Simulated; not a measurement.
# Ge3As2: a trial structure relaxed

Aim: relax Ge3As2 from this start, anti-corundum type (R-3c, No. 167), and see where it ends.

Computed with an electronic-structure code (DFT PBE, scalar-relativistic, plane waves, PAW, unless a step's input says otherwise).

1 further run of the same task is left out (it didn't finish).

## Step 1: The starting structure

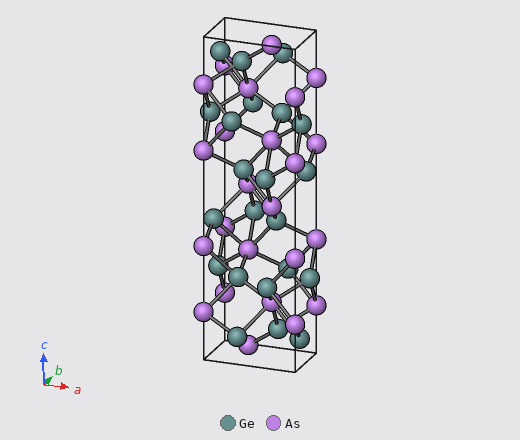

Start, viewed slightly off an axis; germanium teal, arsenic purple. The cell drawn here is the conventional one.

Structure file:

```cif
data_structure
_symmetry_space_group_name_H-M 'R-3c:H'
_symmetry_Int_Tables_number 167
_cell_length_a 6.2571
_cell_length_b 6.2571
_cell_length_c 17.0833
_cell_angle_alpha 90.000
_cell_angle_beta 90.000
_cell_angle_gamma 120.000
_cell_volume 579.23
loop_
_atom_site_label
_atom_site_type_symbol
_atom_site_symmetry_multiplicity
_atom_site_Wyckoff_symbol
_atom_site_fract_x
_atom_site_fract_y
_atom_site_fract_z
_atom_site_occupancy
Ge1 Ge 18 e 0.30625 0.00000 0.25000 1
As1 As 12 c 0.00000 0.00000 0.35218 1
```

## Step 2: A first look at the start

input.yaml

```yaml
crystal:
  lattice:
    - [3.128551756, 1.8062701985, 5.6944340124]
    - [-3.128551756, 1.8062701985, 5.6944340124]
    - [0.0, -3.6125403971, 5.6944340124]
  atoms:
    - { symbol: Ge, position: [0.05625, 0.44375, 0.75] }
    - { symbol: Ge, position: [0.75, 0.05625, 0.44375] }
    - { symbol: Ge, position: [0.44375, 0.75, 0.05625] }
    - { symbol: Ge, position: [0.94375, 0.55625, 0.25] }
    - { symbol: Ge, position: [0.25, 0.94375, 0.55625] }
    - { symbol: Ge, position: [0.55625, 0.25, 0.94375] }
    - { symbol: As, position: [0.85218, 0.85218, 0.85218] }
    - { symbol: As, position: [0.64782, 0.64782, 0.64782] }
    - { symbol: As, position: [0.14782, 0.14782, 0.14782] }
    - { symbol: As, position: [0.35218, 0.35218, 0.35218] }
basis:
  ecutwfc: 420
kpoints:
  mp_grid: { grid: [6, 6, 6] }
hamiltonian:
  xc: pbe
scf:
  occupations: { method: gaussian, width: 0.1 }
  lower_state_search: "off"
output:
  forces: true
  stress: true
  eigenvalues: true
```

Launch:

```
$ dft run input.yaml --threads 1 --pin off --max-ram 2560MiB --backend cpu --events-out ev --progress --plain --runs-dir out
```

Standard output, shortened:

```text
[...]
SCF converged after 6 iterations
Free energy (F): -45189.049896 eV
[...]
E sigma→0 (E₀):  -45189.036763 eV
Entropy (-TS):   -0.026266 eV (-2.627 meV/atom)
Fermi energy:    11.562036 eV
[...]
--- Forces (eV/Å), atoms counted from 1 ---
  atom   1  Ge    -0.40857819     0.00000000     0.00000000
  atom   2  Ge     0.20428910    -0.35383909    -0.00000000
  atom   3  Ge     0.20428910     0.35383909     0.00000000
  atom   4  Ge     0.40857819     0.00000000     0.00000000
  atom   5  Ge    -0.20428910     0.35383909     0.00000000
  atom   6  Ge    -0.20428910    -0.35383909    -0.00000000
  atom   7  As    -0.00000000     0.00000000    -0.19268431
  atom   8  As     0.00000000    -0.00000000     0.19268431
[...]
--- Stress (GPa, compression-positive) ---
       17.735425      -0.000000       0.000000
        0.000000      17.735425       0.000000
        0.000000       0.000000      13.656637
  P = ⅓ Tr σ = 16.3758 GPa (163.758 kbar)
--- Band table (eV; the first three rows and the last of 32) ---
[...]
```

Run time: 32 s. Hardware: 1 thread of Arm Neoverse V1, shared host; peak memory 0.7 GiB.

Read-out: pressure 16.4 GPa, largest force 0.41 eV/Å, gap on this mesh none (metal). Stress or forces are large, so a loose relaxation on a coarse mesh comes first.

(Part 1 of 3 ends here.)
